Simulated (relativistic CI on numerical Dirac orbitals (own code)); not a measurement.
# Relativistic CI calculation, with input and output: Os⁴⁺

System: Os⁴⁺.
Method: Dirac-Coulomb-Breit CI, KLI orbitals optimised for each configuration, model QED (radiative potential, 1s self-energy scaled to tabulated hydrogen-like ionisation energies), valence Slater integrals scaled by 0.75, one configuration in a parametric crystal field (relativistic CI on numerical Dirac orbitals, in-house).

**The input**
```
atom Os  Z=76  charge=4  electrons=72
nucleus A=192  rms_radius_fm=5.4126
hamiltonian dirac-coulomb  breit=on  qed=on  c_scale=1
orbitals kli  potential=per-configuration
slater_scale 0.75
correlation none
mixing on
configurations
  [Xe] 4f14 5d4
end
crystal_field D4h 10Dq=19000 Ds=2820 Dt=910
```

Hardware: 1 CPU thread, shared host.

The program writes its results to a structured record and prints no log; tables and figures of this report are taken from that record.

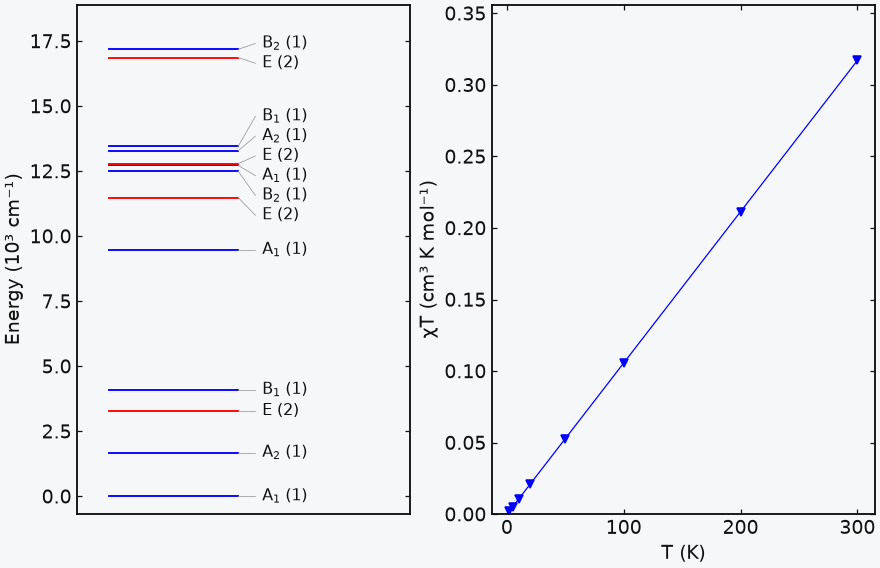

**Figure 1.** Os⁴⁺ (5d⁴) in a field of D4h symmetry with 10Dq = 19,000, Ds = 2,820, Dt = 910 cm⁻¹. Labels give the double-group representation and, in brackets, the degeneracy; the lowest 13 of 160 levels are drawn. One open-shell configuration in a parametric field without covalency; powder susceptibility by Van Vleck's formula. The ground level is A₁, a singlet, with total spin S = 1.64 (from expectation values). The next level lies at 1,670 cm⁻¹ (A₂). The field lowers the ground state by 10,000 cm⁻¹ against the free ion. χT is close to 0 cm³ K mol⁻¹ at 2 K, 0.0529 at 50 K and 0.317 at 300 K, an effective moment of 1.59 μB at room temperature.

**Results in brief**

- outcome: converged
- levels computed: 160
